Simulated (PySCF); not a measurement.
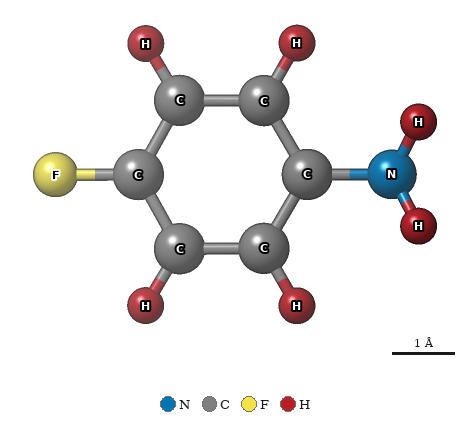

**Figure 1.** The starting structure (ball-and-stick view, seen on its broad side). Bond lengths as drawn: C–C 1.38 to 1.40 Å, C–F 1.36 Å, C–H 1.08 Å, C–N 1.38 Å and H–N 1.01 Å.

**Geometry relaxation of C6H6FN**

C6H6FN (4-fluoroaniline), SMILES Nc1ccc(F)cc1, computed with PBE0-D3(BJ)/def2-SVP geometry optimisation, gas phase (PySCF 2.14.0).

### Input file
```
{"job": {"xc": "PBE0", "basis": "def2-SVP", "d3": "d3bj", "grid": 1, "kind": "geom"}, "charge": 0, "multiplicity": 1}
N      2.293432    -0.207285    -0.192313
C      0.926553    -0.083766    -0.062963
C      0.324905     1.176239    -0.076376
C     -1.048611     1.302901    -0.024644
C     -1.825267     0.161039     0.042299
F     -3.174153     0.281731     0.097194
C     -1.259180    -1.100338     0.058956
C      0.115402    -1.218157     0.009140
H      2.841767     0.605766     0.034576
H      2.695840    -1.082614     0.099394
H      0.944893     2.058920    -0.131035
H     -1.518523     2.273527    -0.034164
H     -1.891485    -1.972409     0.112608
H      0.573071    -2.196499     0.022995
```

The first line tells a small driver script what to run in PySCF; the rest is the geometry in Å.

Command:
```bash
OMP_NUM_THREADS=1 python <driver script> task.json out
```

### What the program printed
```
step   0  E = -386.14083137  max force = 0.021028
step   1  E = -386.14220155  max force = 0.003685
step   2  E = -386.14223915  max force = 0.000274
step   3  E = -386.14223787  max force = 0.001274
step   4  E = -386.14224621  max force = 0.000751
step   5  E = -386.14225112  max force = 0.000103
optimisation converged
```

### Trajectory as extended XYZ (Å, eV, eV/Å), 6 frames, from step=0 to step=5
```
14
Properties=species:S:1:pos:R:3:forces:R:3 step=0 energy=-10507.42722
N     2.2934   -0.2073   -0.1923   -0.0513  -0.0055  -0.1232
C     0.9265   -0.0838   -0.0630    0.4595  -0.0432  -0.1420
C     0.3249    1.1762   -0.0764    0.0291  -0.1164   0.0280
C    -1.0486    1.3029   -0.0246   -0.1126  -0.2001   0.0278
C    -1.8253    0.1610    0.0423   -1.0813   0.0961   0.0395
F    -3.1742    0.2817    0.0972    0.6044  -0.0556  -0.0229
C    -1.2592   -1.1003    0.0590   -0.0812   0.2245   0.0224
C     0.1154   -1.2182    0.0091    0.0456   0.1090   0.0210
H     2.8418    0.6058    0.0346    0.1660   0.0836   0.0838
H     2.6958   -1.0826    0.0994    0.1480  -0.1065   0.0887
H     0.9449    2.0589   -0.1310    0.2614   0.4021  -0.0387
H    -1.5185    2.2735   -0.0342   -0.2539   0.4112   0.0002
H    -1.8915   -1.9724    0.1126   -0.3157  -0.3605   0.0300
H     0.5731   -2.1965    0.0230    0.1819  -0.4387  -0.0146
14
Properties=species:S:1:pos:R:3:forces:R:3 step=1 energy=-10507.46450
N     2.3130   -0.2191   -0.2230    0.0534  -0.0063  -0.0138
C     0.9420   -0.0888   -0.0947   -0.0220  -0.0004   0.0288
C     0.3300    1.1753   -0.0966    0.0726   0.0683  -0.0264
C    -1.0519    1.3065   -0.0169   -0.0803   0.0768   0.0045
C    -1.8479    0.1719    0.0693    0.1895  -0.0094   0.0315
F    -3.1723    0.2975    0.1657   -0.1275   0.0110  -0.0173
C    -1.2712   -1.0913    0.0722   -0.0885  -0.0613   0.0081
C     0.1111   -1.2180   -0.0081    0.0595  -0.0811  -0.0192
H     2.8663    0.5868    0.0384   -0.0303  -0.0183  -0.0017
H     2.7131   -1.0901    0.1014   -0.0275   0.0211  -0.0032
H     0.9515    2.0734   -0.1659   -0.0251  -0.0290  -0.0004
H    -1.5253    2.2916   -0.0176    0.0231  -0.0332   0.0062
H    -1.9142   -1.9725    0.1403    0.0261   0.0307   0.0048
H     0.5602   -2.2160   -0.0080   -0.0230   0.0313  -0.0016
14
Properties=species:S:1:pos:R:3:forces:R:3 step=2 energy=-10507.46553
N     2.3099   -0.2318   -0.2475   -0.0021   0.0007  -0.0013
C     0.9401   -0.0937   -0.1028   -0.0043  -0.0031  -0.0062
C     0.3368    1.1755   -0.1011   -0.0076   0.0023   0.0004
C    -1.0447    1.3140   -0.0072    0.0128   0.0039   0.0055
C    -1.8423    0.1813    0.0874   -0.0056   0.0079  -0.0036
F    -3.1696    0.3146    0.1843    0.0043  -0.0051   0.0041
C    -1.2763   -1.0866    0.0855    0.0141  -0.0050   0.0050
C     0.1057   -1.2207   -0.0088   -0.0071  -0.0009   0.0003
H     2.8658    0.5709    0.0174   -0.0034  -0.0058  -0.0005
H     2.7040   -1.1032    0.0823   -0.0035   0.0046  -0.0007
H     0.9619    2.0694   -0.1772   -0.0025  -0.0106  -0.0030
H    -1.5138    2.3001   -0.0039    0.0064  -0.0088   0.0008
H    -1.9235   -1.9630    0.1599    0.0039   0.0112   0.0013
H     0.5495   -2.2201   -0.0131   -0.0053   0.0088  -0.0022
14
Properties=species:S:1:pos:R:3:forces:R:3 step=3 energy=-10507.46549
N     2.3029   -0.2511   -0.2957   -0.0260   0.0033   0.0062
C     0.9366   -0.1016   -0.1242    0.0004  -0.0023  -0.0189
C     0.3448    1.1731   -0.1124   -0.0332  -0.0301   0.0114
C    -1.0332    1.3234    0.0122    0.0349  -0.0313  -0.0038
C    -1.8367    0.1965    0.1252   -0.0655   0.0102   0.0223
F    -3.1609    0.3407    0.2572    0.0508  -0.0080  -0.0175
C    -1.2828   -1.0767    0.1110    0.0425   0.0251  -0.0062
C     0.0958   -1.2224   -0.0138   -0.0260   0.0360   0.0075
H     2.8669    0.5466   -0.0335    0.0123   0.0044  -0.0025
H     2.6927   -1.1240    0.0350    0.0100  -0.0082  -0.0016
H     0.9756    2.0610   -0.2027    0.0101   0.0057  -0.0049
H    -1.4944    2.3124    0.0247   -0.0041   0.0119   0.0041
H    -1.9358   -1.9467    0.1991   -0.0103  -0.0065   0.0063
H     0.5312   -2.2247   -0.0274    0.0041  -0.0101  -0.0025
14
Properties=species:S:1:pos:R:3:forces:R:3 step=4 energy=-10507.46572
N     2.2952   -0.2731   -0.3326   -0.0175   0.0024   0.0074
C     0.9335   -0.1106   -0.1389    0.0002  -0.0004  -0.0099
C     0.3540    1.1694   -0.1183   -0.0188  -0.0240   0.0092
C    -1.0200    1.3329    0.0278    0.0161  -0.0257  -0.0011
C    -1.8326    0.2141    0.1541   -0.0386   0.0049  -0.0023
F    -3.1536    0.3703    0.2983    0.0289  -0.0061   0.0007
C    -1.2904   -1.0641    0.1339    0.0216   0.0232  -0.0034
C     0.0841   -1.2230   -0.0125   -0.0127   0.0278   0.0058
H     2.8706    0.5194   -0.0793    0.0122   0.0073  -0.0041
H     2.6820   -1.1487   -0.0060    0.0095  -0.0111  -0.0028
H     0.9919    2.0508   -0.2205    0.0105   0.0099  -0.0026
H    -1.4714    2.3262    0.0466   -0.0048   0.0158   0.0002
H    -1.9503   -1.9275    0.2341   -0.0110  -0.0106   0.0029
H     0.5098   -2.2293   -0.0321    0.0044  -0.0135   0.0000
14
Properties=species:S:1:pos:R:3:forces:R:3 step=5 energy=-10507.46585
N     2.2949   -0.2727   -0.3313   -0.0007  -0.0020   0.0025
C     0.9336   -0.1106   -0.1376    0.0015   0.0001  -0.0020
C     0.3536    1.1689   -0.1162    0.0026  -0.0011   0.0007
C    -1.0204    1.3326    0.0283   -0.0019  -0.0004  -0.0010
C    -1.8338    0.2142    0.1529   -0.0025  -0.0042  -0.0021
F    -3.1544    0.3689    0.2947    0.0015   0.0053   0.0049
C    -1.2904   -1.0634    0.1341   -0.0018   0.0024  -0.0002
C     0.0840   -1.2224   -0.0108    0.0001   0.0001   0.0017
H     2.8725    0.5197   -0.0830    0.0012   0.0020  -0.0025
H     2.6838   -1.1496   -0.0099    0.0008  -0.0024  -0.0024
H     0.9919    2.0505   -0.2181    0.0010   0.0021   0.0000
H    -1.4710    2.3266    0.0469   -0.0009   0.0028  -0.0003
H    -1.9506   -1.9270    0.2344   -0.0015  -0.0022   0.0003
H     0.5093   -2.2292   -0.0297    0.0007  -0.0024   0.0005
```

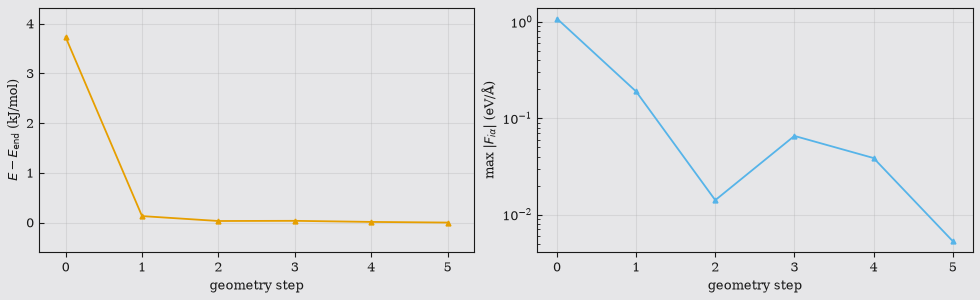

**Figure 2.** Progress of the relaxation, step by step (steps are counted from 0).

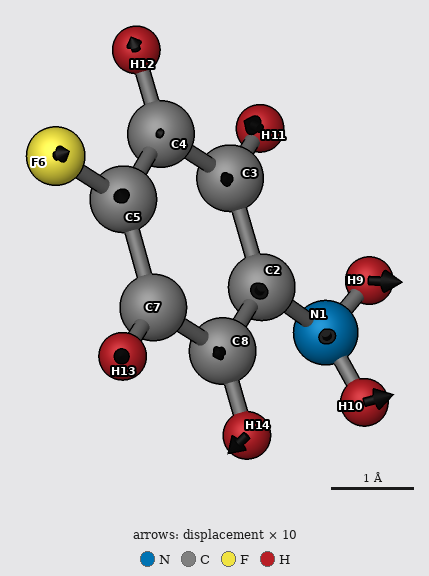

**Figure 3.** The starting structure with the displacements as black arrows, magnified 10 times (ball-and-stick view, seen at a tilt). The two geometries are laid on each other by the best rigid fit. Over 5 geometry steps the energy falls by 3.73 kJ/mol. Largest force component: 1.1 eV/Å at the start, 0.0053 eV/Å at the end. The atom that moves furthest after the best rigid fit is H9 (0.045 Å). By element the largest moves are H 0.045 Å, C 0.028 Å, N 0.026 Å, F 0.024 Å. Among the contacts that change: C5–F6 1.355 → 1.337 Å, C3–H11 1.080 → 1.093 Å, C3–C4 1.380 → 1.391 Å, C2–C3 1.396 → 1.405 Å. Among the angles that change: H9–N1–H10 114.8° → 112.4°. (Atoms are counted from 1 in the order of the input.)

### Key numbers

| quantity | value |
| --- | --- |
| outcome | converged |
| total energy | −386.142251 hartree |
| dipole moment | 3.10 D |
| point group | Cs |
| hardware | 1 CPU thread, shared host |
| wall time | 85 s |
| peak memory | 0.63 GiB |

Hardware: one thread of Arm Neoverse N1. The machine was shared with other jobs.
